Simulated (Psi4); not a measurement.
# WH2O4 (tungstic acid): PBE0/def2-SVP (core potential)

What is the vertical ionisation energy of WH2O4 (tungstic acid) at PBE0/def2-SVP (core potential)? 

The results are computed with Psi4 1.11.

## Step 1: Starting point

WH2O4 has 7 atoms, charge 0, and is taken as a singlet. As SMILES, `[O]=[W](=[O])([OH])[OH]`. Geometry: relaxed at PBE0-D4/def2-TZVP. This is one conformer, not always the lowest.

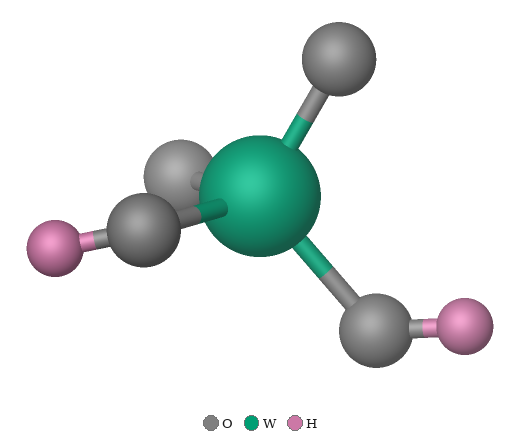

The structure, seen from a chosen angle (oxygen grey, tungsten teal, hydrogen pink).

## Step 2: The energy at PBE0/def2-SVP (core potential)

Contents of h2o4w.xyz:

```xyz
7
H2O4W
O     -1.405490     1.320440     0.101460
W     -0.074460     0.262990     0.223380
O      0.838560     0.682730     1.599940
O     -0.678990    -1.507810     0.417510
O      0.980910     0.441080    -1.323670
H     -1.588940    -1.793310     0.309900
H      1.928400     0.593870    -1.328530
```

Contents of run.py:

```python
import numpy as np
from ase.calculators.psi4 import Psi4
from ase.io import read

mol = read('h2o4w.xyz')
calc = Psi4(atoms=mol, method='pbe0', basis='def2-SVP', memory='2200MB', num_threads=1, charge=0, multiplicity=1, label='h2o4w')
calc.psi4.set_options({'puream': True, 'e_convergence': 1e-09, 'd_convergence': 1e-08, 'scf_type': 'pk', 'dft_radial_points': 99, 'dft_spherical_points': 590})
mol.calc = calc

print(f'energy: {mol.get_potential_energy():.6f} eV')
```

Command:

```sh
$ python run.py
```

h2o4w.dat:

```text
[...]
    !!!  WARNING: ECP capability is in beta. Please check occupations closely.  !!!
[...]
  Running in c1 symmetry.
[...]
  Nuclear repulsion =  223.985924966119768
[...]
  Multiplicity = 1
[...]
  Nalpha       = 24
  Nbeta        = 24
[...]
    Number of basis functions: 98
[...]
   @RKS iter   1:  -367.86022721777601   -3.27415e-01   1.54827e-02 DIIS/ADIIS
[...]
   @RKS iter  14:  -368.81130899432594   -1.70530e-12   1.94776e-09 DIIS
[...]
    Orbital Energies [Eh]
    ---------------------
    Doubly Occupied:
       1A    -19.257827     2A    -19.257766     3A    -19.227057
       4A    -19.226997     5A     -3.102809     6A     -1.755156
       7A     -1.749334     8A     -1.743057     9A     -1.038606
      10A     -1.029329    11A     -0.941898    12A     -0.926255
      13A     -0.569965    14A     -0.569799    15A     -0.452391
      16A     -0.448836    17A     -0.447216    18A     -0.428659
      19A     -0.397598    20A     -0.378329    21A     -0.373890
      22A     -0.355633    23A     -0.350830    24A     -0.326430
[...]
  @RKS Final Energy:  -368.81130899432594
   => Energetics <=
    Nuclear Repulsion Energy =            223.9859249661197680
    One-Electron Energy =                -973.9686269481005638
    Two-Electron Energy =                 413.4097078217414492
    DFT Exchange-Correlation Energy =     -32.2383148340866370
    Empirical Dispersion Energy =           0.0000000000000000
    VV10 Nonlocal Energy =                  0.0000000000000000
    Total Energy =                       -368.8113089943259411
[...]
 Multipole Moments:
 ------------------------------------------------------------------------------------
     Multipole            Electronic (a.u.)      Nuclear  (a.u.)        Total (a.u.)
 ------------------------------------------------------------------------------------
 L = 1.  Multiply by 2.5417464519 to convert [e a0] to [Debye]
 Dipole X            :         -0.8003001            1.0500331            0.2497330
 Dipole Y            :          2.8226089           -3.7053642           -0.8827553
 Dipole Z            :          2.3989815           -3.1485245           -0.7495430
 Magnitude           :                                                    1.1846680
[...]
```

Standard output:

```text
energy: -10035.866899 eV
```

Wall time 12 s (1 thread of Intel Xeon 6975P-C (Granite Rapids), shared host); peak memory 1.2 GiB.

## Step 3: The doublet cation

Contents of h2o4w.dat:

```
memory 2200 MB

molecule system {
  1 2
  O     -2.65599117     2.49526996     0.19173161
  W     -0.14070901     0.49697907     0.42212702
  O      1.58464874     1.29017272     3.02344842
  O     -1.28310514    -2.84934795     0.78897955
  O      1.85365125     0.83352040    -2.50137378
  H     -3.00266143    -3.38886476     0.58562613
  H      3.64414786     1.12225165    -2.51055785
  units au
  symmetry c1
}

set basis def2-SVP
set reference uks
set puream true
set e_convergence 1e-09
set d_convergence 1e-08
set scf_type pk
set dft_radial_points 99
set dft_spherical_points 590
set maxiter 100

e, wfn = energy('pbe0', return_wfn=True)
print_variables()
```

Command:

```sh
$ psi4 -i h2o4w.dat -o h2o4w.out -n 1
```

h2o4w.out:

```text
[...]
    !!!  WARNING: ECP capability is in beta. Please check occupations closely.  !!!
[...]
  Running in c1 symmetry.
[...]
  Nuclear repulsion =  223.985925013187341
[...]
  Multiplicity = 2
[...]
  Nalpha       = 24
  Nbeta        = 23
[...]
    Number of basis functions: 98
[...]
   @UKS iter   1:  -367.59876793600949   -2.94817e-01   1.38330e-02 ADIIS/DIIS
[...]
   @UKS iter  23:  -368.40501424628275   -1.22213e-11   9.61459e-09 DIIS
[...]
   @S^2 Observed:                7.987106067E-01
[...]
    Orbital Energies [Eh]
    ---------------------
    Alpha Occupied:
       1A    -19.551899     2A    -19.551835     3A    -19.481618
       4A    -19.481557     5A     -3.366247     6A     -2.025618
       7A     -2.009769     8A     -2.000649     9A     -1.271430
      10A     -1.247498    11A     -1.247252    12A     -1.245260
      13A     -0.793885    14A     -0.792256    15A     -0.758288
      16A     -0.723285    17A     -0.707390    18A     -0.694333
      19A     -0.678492    20A     -0.665774    21A     -0.634002
      22A     -0.608947    23A     -0.604456    24A     -0.588022
    Alpha Virtual:
      25A     -0.316747    26A     -0.305878    27A     -0.254138
[...]
  @UKS Final Energy:  -368.40501424628275
   => Energetics <=
    Nuclear Repulsion Energy =            223.9859250131873409
    One-Electron Energy =                -961.5515820593025182
    Two-Electron Energy =                 401.1035727350489424
    DFT Exchange-Correlation Energy =     -31.9429299352165437
    Empirical Dispersion Energy =           0.0000000000000000
    VV10 Nonlocal Energy =                  0.0000000000000000
    Total Energy =                       -368.4050142462827466
[...]
 Multipole Moments:
 ------------------------------------------------------------------------------------
     Multipole            Electronic (a.u.)      Nuclear  (a.u.)        Total (a.u.)
 ------------------------------------------------------------------------------------
 L = 1.  Multiply by 2.5417464519 to convert [e a0] to [Debye]
 Dipole X            :         -0.9495286            1.0500331            0.1005045
 Dipole Y            :          3.3499745           -3.7053642           -0.3553897
 Dipole Z            :          2.8468970           -3.1485245           -0.3016275
 Magnitude           :                                                    0.4768460
[...]
```

Run time: 27 s. Hardware: 1 thread of Intel Xeon 6975P-C (Granite Rapids), shared host; peak memory 1.2 GiB.

## Step 4: Results

At PBE0/def2-SVP (core potential):

| quantity | value |
| --- | --- |
| singlet WH2O4: total energy | -368.81131 Eh |
| singlet WH2O4: dipole moment | 3.01 D |
| singlet WH2O4: HOMO energy | -8.88 eV |
| singlet WH2O4: LUMO energy | -1.47 eV |
| singlet WH2O4: HOMO–LUMO gap | 7.41 eV |
| doublet cation: total energy | -368.40501 Eh |
| doublet cation: HOMO energy (highest over α and β) | -16.00 eV |
| doublet cation: LUMO energy (lowest over α and β) | -13.19 eV |
| doublet cation: ⟨S²⟩ | 0.799 |
| vertical ionisation energy (to the doublet cation) | 11.056 eV |

**Reading.** The vertical ionisation energy comes to 11.06 eV (1067 kJ/mol). The negative HOMO energy of the first species, 8.88 eV, lies 2.17 eV below that difference.
